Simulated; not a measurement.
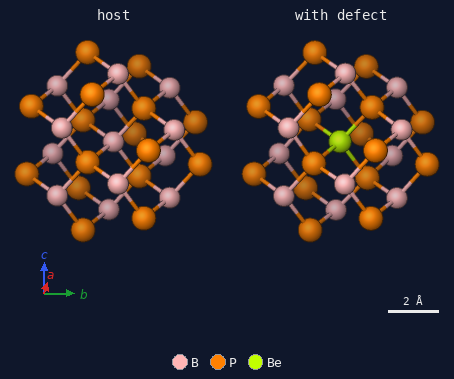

Left: perfect BP. Right: the same region with one point defect, after relaxing the atoms in a supercell of 64 sites. Style: ball-and-stick. Shown: the atoms within 3.8 Å of one point, from a free direction.

Level of theory: DFT, PBEsol, PAW, plane waves. Settings: plane-wave cutoff 420 eV; k-point mesh 1 × 1 × 1; mesh shifted by (0.25, 0.25, 0.25); collinear spin. Fermi-Dirac smearing of 0.01 eV. The axes drawn are those of the host's conventional cell.

What kind of defect was made?

A boron atom is replaced by beryllium.

The charge state of the cell is 0.

How does the lattice respond?

In the host the B atom has 4 P at 1.96 Å; the Be atom ends with 4 P at 2.02 to 2.07 Å. Of the host's atoms, a phosphorus atom moves furthest from its site, by 0.09 Å. The cell's net moment is 0.97 μB.

The PBEsol relaxation behind this (64 atoms in its input) took 3.7 s on one NVIDIA GB200 GPU, with 8 threads of Arm Neoverse V2. The machine was shared, and the program was a development build.
